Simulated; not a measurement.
# Polarity and tunnelling in Ir/BeO/Ru, part 2 of 6

Wanted: the change of resistance of Ir/BeO/Ru with the barrier's polarity. The lower electrode is Ir fcc(111), the upper one Ru hcp(0001); the barrier is BeO wurtzite(0001) (whole bilayers). In the first transport cell, after relaxation, the nearest pair of electrode and barrier is Ir–O at 2.18 Å, along the normal, at the lower face and Ru–Be at 2.65 Å, along the normal, at the upper one. All share a net of side 2.737 Å, which strains the lower electrode by +0.0 %, the upper one by +0.6 % and the barrier by +1.0 %, against typed lattice constants near PBE's. The first steps treat the bulk electrodes alone.

PBE DFT, plane waves, PAW files (the session's first sound run).

So far. Step 2 (The strained electrode, 3 atoms, electrode Ir fcc(111)): Little changed from the start: no atom moved by 0.005 Å and no cell edge by 0.1 %.

## Step 4: Relaxing the interfaces, polarity O face on the lower electrode

System of this step: Ir/BeO/Ru. The cell holds 16 atoms: 4 Ir, 4 O, 4 Be and 4 Ru. Its edges and angles: a = 2.737 Å, b = 2.737 Å, c = 40.790 Å, α = 90.0°, β = 90.0°, γ = 120.0°. Vacuum lies along c.

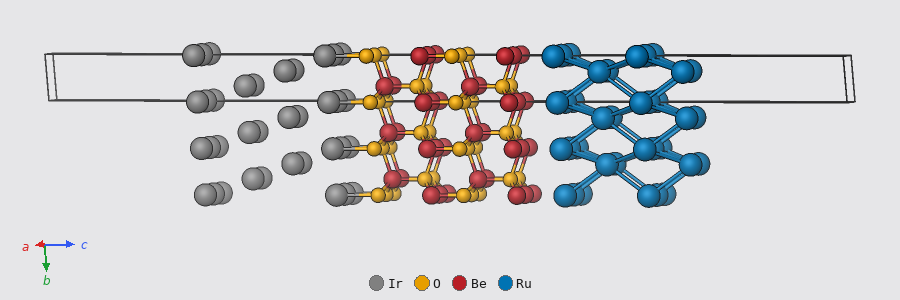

The cell of this step (iridium grey, oxygen orange, beryllium red, ruthenium blue). Bonds to atoms that aren't drawn are left out. 2×3×1 cells are drawn. Some periodic images of atoms are drawn too.

Tunnelling depends exponentially on distance, so the interfaces are relaxed first. A short slab in vacuum serves: only the barrier and the layers next to it are taken over, and later cells can add or drop layers in the barrier's middle. The dipole correction removes the field that unlike faces would set up across the vacuum.

The input, input.yaml:

```yaml
crystal:
  lattice:
    - [2.737, 0.0, 0.0]
    - [-1.3685, 2.3703115302, 0.0]
    - [0.0, 0.0, 40.7904277988]
  atoms:
    - { symbol: Ir, position: [0.0, 0.0, 0.1961244447] }
    - { symbol: Ir, position: [0.33333333, 0.66666667, 0.2508937065] }
    - { symbol: Ir, position: [0.66666667, 0.33333333, 0.3056629684] }
    - { symbol: Ir, position: [0.0, 0.0, 0.3604322303] }
    - { symbol: O, position: [0.0, 0.0, 0.4124052081] }
    - { symbol: Be, position: [0.33333333, 0.66666667, 0.4255804948] }
    - { symbol: O, position: [0.33333333, 0.66666667, 0.465963284] }
    - { symbol: Be, position: [0.0, 0.0, 0.4791385706] }
    - { symbol: O, position: [0.0, 0.0, 0.5195213598] }
    - { symbol: Be, position: [0.33333333, 0.66666667, 0.5326966465] }
    - { symbol: O, position: [0.33333333, 0.66666667, 0.5730794357] }
    - { symbol: Be, position: [0.0, 0.0, 0.5862547224] }
    - { symbol: Ru, position: [0.0, 0.0, 0.6468081446] }
    - { symbol: Ru, position: [0.66666667, 0.33333333, 0.6991639482] }
    - { symbol: Ru, position: [0.0, 0.0, 0.7515197518] }
    - { symbol: Ru, position: [0.66666667, 0.33333333, 0.8038755553] }
kpoints:
  mp_grid: { grid: [12, 12, 1] }
scf:
  occupations: { method: fermi_dirac, width: 0.1 }
  max_iter: 150
hamiltonian:
  xc: pbe
efield:
  axis: 3
  dipole_correction: true
relax:
  f_tol: 0.04
  max_steps: 90
output:
  forces: true
```

Started as:

```console
$ dft run input.yaml --threads 4 --pin off --max-ram 10240MiB --backend cpu --events-out ev --progress --plain --runs-dir out
```

Numbers of over 12 decimals in the logs are rounded to 6 here.

Log:

```text
[...]
Crystal: 16 atoms, lattice volume = 264.630 Å³
Basis set: ecut = 420 eV, 5195 PW (Γ), exchange–correlation on 40×40×576 points (8 copies of the dense FFT grid, shifted against one another)
Bands: 99, of which v1, the nominal top of the filled ones, is band 82 counted from 1 (81 counted from 0)
Symmetry: 6 space group operations
[...]
k-points: 19 of 144 (time reversal used)
[...]
SCF iter   1: F=—  HF=-73906.226954 eV  |F-HF|=—  |Δ(HF+E_count)|=         —  Δρ=5.74e-2  dr2=1.01e3  ethr=1.77e-3  p=-0.029 e·Å  D=-1.98e-2 V/Å  ΔV_dip=0.81 eV  dr2_dipole=1.26e3  V_vac-E_F(+/−)=5.50/4.70 eV  ⟨swp⟩=7.9  Hψ=8469  notcnv=0  defer=26
efield: sawtooth ramp at fractional position 0.9500 (placed from the atoms, in the widest stretch of the axis that holds none; the zero of the levels goes with the place), width 0.1000; the density the first Hamiltonian is built on has a dipole p = -0.029 e·Å; the dipole correction subtracts the counter field D = -1.98e-2 V/Å, which shifts the + side's vacuum level by +0.81 eV against the − side's; the planar-averaged density in the ramp window peaks in size at 9.0e-5 e/Å³
[...]
SCF iter   2: F=—  HF=-73904.290272 eV  |F-HF|=—  |Δ(HF+E_count)|=    1.94e0  Δρ=1.35e-2  dr2=4.18e0  ethr=1.77e-3  p=0.028 e·Å  D=1.89e-2 V/Å  ΔV_dip=-0.77 eV  dr2_dipole=6.64e0  V_vac-E_F(+/−)=4.85/5.62 eV  ⟨swp⟩=2.4  Hψ=2359  notcnv=0  defer=39
[...]
SCF iter   7: F=-73904.229625 eV  HF=-73904.229676 eV  |F-HF|=5.08e-5  |Δ(HF+E_count)|=   9.96e-6  Δρ=6.46e-5  dr2=3.96e-5  ethr=2.44e-8  p=0.016 e·Å  D=1.09e-2 V/Å  ΔV_dip=-0.44 eV  dr2_dipole=1.97e-5  V_vac-E_F(+/−)=5.11/5.55 eV  ⟨swp⟩=4.3  Hψ=7721  notcnv=0
SCF 1 converged in 7 iterations: F = -73904.229625 eV  dr2 = 3.96e-5
[...]
relax step   1: F+E_penalty+E_count = -73904.22962492 eV  Δ(F+E_penalty+E_count) = +0.000e0 eV  max|allowed force component| = 8.514e-1 eV/Å  Δτ_max = 0.0000 Å  (7 SCF iters, dr2 threshold 4.00e-5 eV, accepted)
[...]
SCF iter   1: F=—  HF=-73904.328391 eV  |F-HF|=—  |Δ(HF+E_count)|=         —  Δρ=1.34e-2  dr2=2.37e0  ethr=1.44e-3  p=0.016 e·Å  D=1.09e-2 V/Å  ΔV_dip=-0.44 eV  dr2_dipole=1.47e0  V_vac-E_F(+/−)=5.03/5.48 eV  ⟨swp⟩=1.1  Hψ=7246  notcnv=0  defer=30
efield: sawtooth ramp at fractional position 0.9500 (handed on by an earlier solve), width 0.1000; the density the first Hamiltonian is built on has a dipole p = 0.016 e·Å; the dipole correction subtracts the counter field D = 1.09e-2 V/Å, which shifts the + side's vacuum level by -0.44 eV against the − side's; the planar-averaged density in the ramp window peaks in size at 6.4e-6 e/Å³
[...]
SCF iter   2: F=—  HF=-73904.286789 eV  |F-HF|=—  |Δ(HF+E_count)|=   4.16e-2  Δρ=5.59e-3  dr2=3.48e-1  ethr=1.44e-3  p=0.014 e·Å  D=9.79e-3 V/Å  ΔV_dip=-0.40 eV  dr2_dipole=1.78e-1  V_vac-E_F(+/−)=5.03/5.43 eV  ⟨swp⟩=2.4  Hψ=2948  notcnv=0  defer=30
[...]
SCF iter   7: F=-73904.244953 eV  HF=-73904.244977 eV  |F-HF|=2.40e-5  |Δ(HF+E_count)|=   2.50e-6  Δρ=6.63e-5  dr2=2.97e-5  ethr=2.76e-8  p=0.018 e·Å  D=1.20e-2 V/Å  ΔV_dip=-0.49 eV  dr2_dipole=6.19e-6  V_vac-E_F(+/−)=5.02/5.51 eV  ⟨swp⟩=3.8  Hψ=7481  notcnv=0
SCF 2 converged in 7 iterations: F = -73904.244953 eV  dr2 = 2.97e-5
relax step   2: F+E_penalty+E_count = -73904.24495315 eV  Δ(F+E_penalty+E_count) = -1.533e-2 eV  max|allowed force component| = 9.791e-1 eV/Å  Δτ_max = 0.1937 Å  (7 SCF iters, dr2 threshold 4.53e-5 eV, accepted)
[...]
SCF iter   6: F=-73904.326040 eV  HF=-73904.326043 eV  |F-HF|=3.61e-6  |Δ(HF+E_count)|=   8.33e-6  Δρ=3.91e-5  dr2=9.61e-6  ethr=3.32e-8  p=0.018 e·Å  D=1.20e-2 V/Å  ΔV_dip=-0.49 eV  dr2_dipole=3.61e-9  V_vac-E_F(+/−)=5.05/5.54 eV  ⟨swp⟩=4.9  Hψ=6421  notcnv=0
SCF 3 converged in 6 iterations: F = -73904.326040 eV  dr2 = 9.61e-6
relax step   3: F+E_penalty+E_count = -73904.32603985 eV  Δ(F+E_penalty+E_count) = -8.109e-2 eV  max|allowed force component| = 3.359e-1 eV/Å  Δτ_max = 0.1188 Å  (6 SCF iters, dr2 threshold 5.99e-5 eV, accepted)
[...]
relax step   4: F+E_penalty+E_count = -73904.34218256 eV  Δ(F+E_penalty+E_count) = -1.614e-2 eV  max|allowed force component| = 1.489e-1 eV/Å  Δτ_max = 0.0305 Å  (7 SCF iters, dr2 threshold 1.33e-5 eV, accepted)
[...]
relax step   5: F+E_penalty+E_count = -73904.34293784 eV  Δ(F+E_penalty+E_count) = -7.553e-4 eV  max|allowed force component| = 1.506e-1 eV/Å  Δτ_max = 0.0235 Å  (7 SCF iters, dr2 threshold 2.61e-6 eV, accepted)
[...]
relax step   6: F+E_penalty+E_count = -73904.34471869 eV  Δ(F+E_penalty+E_count) = -1.781e-3 eV  max|allowed force component| = 2.317e-2 eV/Å  Δτ_max = 0.0100 Å  (6 SCF iters, dr2 threshold 4.46e-6 eV, accepted)
[...]
SCF iter   4: F=-73904.344719 eV  HF=-73904.344719 eV  |F-HF|=1.69e-8  |Δ(HF+E_count)|=   1.53e-8  Δρ=2.03e-6  dr2=2.46e-8  ethr=6.10e-11  p=0.018 e·Å  D=1.20e-2 V/Å  ΔV_dip=-0.49 eV  dr2_dipole=4.45e-9  V_vac-E_F(+/−)=5.04/5.53 eV  ⟨swp⟩=5.1  Hψ=6193  notcnv=0
SCF 7 converged in 4 iterations: F = -73904.344719 eV  dr2 = 2.46e-8
relax step   7: F+E_penalty+E_count = -73904.34471929 eV  Δ(F+E_penalty+E_count) = -6.037e-7 eV  max|allowed force component| = 2.319e-2 eV/Å  Δτ_max = 0.0000 Å  (4 SCF iters, accepted)
SCF converged after 4 iterations
Free energy (F): -73904.344719 eV
[...]
Internal energy: -73904.022496 eV  (E = F + TS)
E sigma→0 (E₀):  -73904.183607 eV
Entropy (-TS):   -0.322224 eV (-20.139 meV/atom)
Fermi energy:    10.319486 eV
Dipole field:    D = 0.012067 V/Å  (p = 0.017647 e·Å, saw-weighted, corrected)
Work function:   Φ+ = 5.0411 eV   Φ− = 5.5334 eV
Levels:          The Fermi level and band energies are counted from a zero that moves with the ramp; work functions are not
[...]
--- Forces (eV/Å), atoms counted from 1 ---
  atom   1  Ir     0.00000000     0.00000000     0.00125574
  atom   2  Ir     0.00000000     0.00000000     0.00102551
  atom   3  Ir     0.00000000     0.00000000     0.00140348
  atom   4  Ir    -0.00000000    -0.00000000    -0.00386111
  atom   5  O      0.00000000     0.00000000    -0.00852304
  atom   6  Be     0.00000000     0.00000000    -0.00350546
  atom   7  O      0.00000000    -0.00000000     0.00539285
  atom   8  Be     0.00000000    -0.00000000     0.01416883
  atom   9  O      0.00000000     0.00000000    -0.02008954
  atom  10  Be     0.00000000     0.00000000     0.00874939
  atom  11  O      0.00000000    -0.00000000     0.02318502
  atom  12  Be     0.00000000    -0.00000000    -0.00964976
  atom  13  Ru     0.00000000    -0.00000000    -0.00397516
  atom  14  Ru     0.00000000     0.00000000    -0.00708153
  atom  15  Ru     0.00000000    -0.00000000     0.00373565
  atom  16  Ru    -0.00000000    -0.00000000    -0.00224554
  max |Σ_I F_I| component: 1.47e-5 eV/Å
--- Relaxed structure (7 steps of the walk, 7 accepted, 0 SCFs on fresh bases) ---
  F+E_penalty+E_count = -73904.34471929 eV   max|allowed force component| = 2.319e-2 eV/Å
  atoms:
    - { symbol: Ir, position: [-1.5883089490384608e-17, -2.9453214328900544e-17, 0.197091] }
    - { symbol: Ir, position: [0.333333, 0.666667, 0.250834] }
    - { symbol: Ir, position: [0.666667, 0.333333, 0.305509] }
[...]
- { symbol: O, position: [-1.625143928249122e-17, -3.018991391311377e-17, 0.412215] }
    - { symbol: Be, position: [0.333333, 0.666667, 0.423474] }
    - { symbol: O, position: [0.333333, 0.666667, 0.465151] }
    - { symbol: Be, position: [-1.6710659793123686e-17, -3.11083549343787e-17, 0.477506] }
    - { symbol: O, position: [-1.6373048065979108e-17, -3.0433131480089543e-17, 0.518949] }
    - { symbol: Be, position: [0.333333, 0.666667, 0.531283] }
    - { symbol: O, position: [0.333333, 0.666667, 0.572846] }
    - { symbol: Be, position: [-1.653613782514505e-17, -3.0759310998421423e-17, 0.585170] }
    - { symbol: Ru, position: [-1.5139278987093453e-17, -2.796559332231823e-17, 0.650110] }
    - { symbol: Ru, position: [0.666667, 0.333333, 0.701539] }
[...]
- { symbol: Ru, position: [0.666667, 0.333333, 0.804727] }
```

The job ended after 68 s (4 threads of Arm Neoverse V1, shared host; peak memory 1.1 GiB; 4.5 min of CPU time).

This run has no spin polarisation, although Ir and Ru can carry a moment.

Step by step:

```
step  energy less that of the first step (eV)  largest force component (eV/Å)
   1                                   0.0000                          0.8514
   2                                  -0.0153                          0.9791
   3                                  -0.0964                          0.3359
   4                                  -0.1126                          0.1489
   5                                  -0.1133                          0.1506
   6                                  -0.1151                          0.0232
   7                                  -0.1151                          0.0232
```

The run keeps the 6 symmetry operations that it works with, so distortions that break them were not tested.

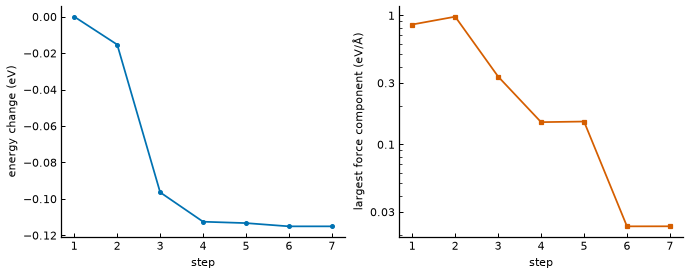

Energy and largest force along the relaxation.

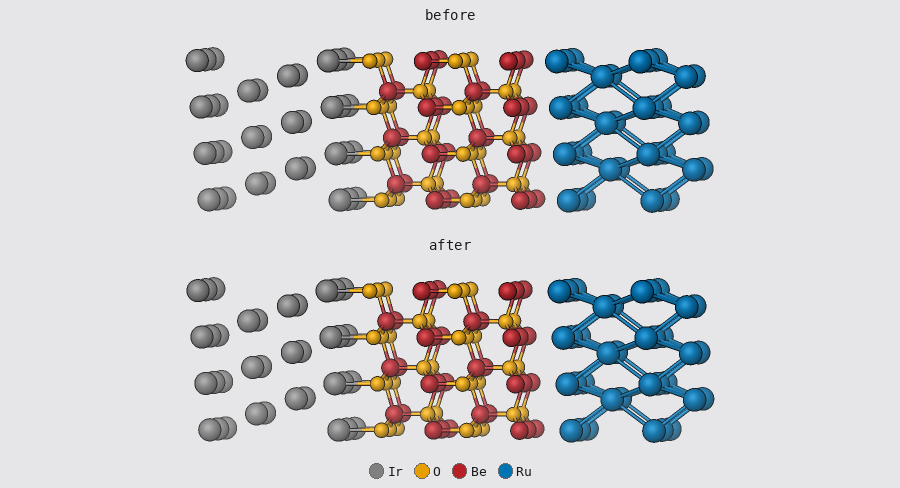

The structure before and after the relaxation, drawn at the same scale. Bonds to atoms that aren't drawn are left out.

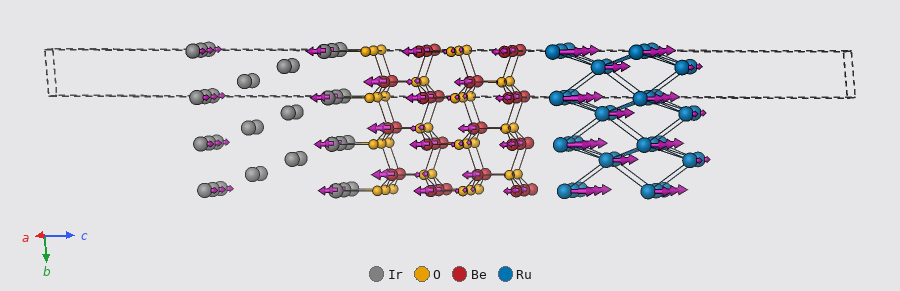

Displacements in the relaxation, exaggerated; the longest in the cell stands for 0.13 Å. Bonds to atoms that aren't drawn are left out. 2×3×1 cells are drawn. Some periodic images of atoms are drawn too.

The atoms that moved most (Å):

```
atom     dx     dy      dz  length
Ru13  0.000  0.000   0.135   0.135
Ru14  0.000  0.000   0.097   0.097
Ru15  0.000  0.000   0.096   0.096
 Be6  0.000  0.000  -0.086   0.086
 Be8  0.000  0.000  -0.067   0.067
 Ir4  0.000  0.000  -0.064   0.064
Be10  0.000  0.000  -0.058   0.058
Be12  0.000  0.000  -0.044   0.044
```

This step gave:

```yaml
free_energy: -73904.3447 eV
fermi_energy: 10.32 eV
work_function_upper_face: 5.041 eV
work_function_lower_face: 5.533 eV
dipole_along_the_normal: 0.01765 e·Å
dipole_field: 0.01207 V/Å
```

The largest force component on a free atom ends at 0.023 eV/Å. The work functions of the outer faces are 5.53 and 5.04 eV.

(Continued in part 3 of 6.)

[Logs are printed without paths, hosts, clocks, repeated set-up lines and the standing remarks that a program may print on its own settings, such as how far it seeks lower states.]

[Hosts, paths, dates, database ids (printed as entryN), source tags and the programs' standing remarks are cut or masked in the printed files.]
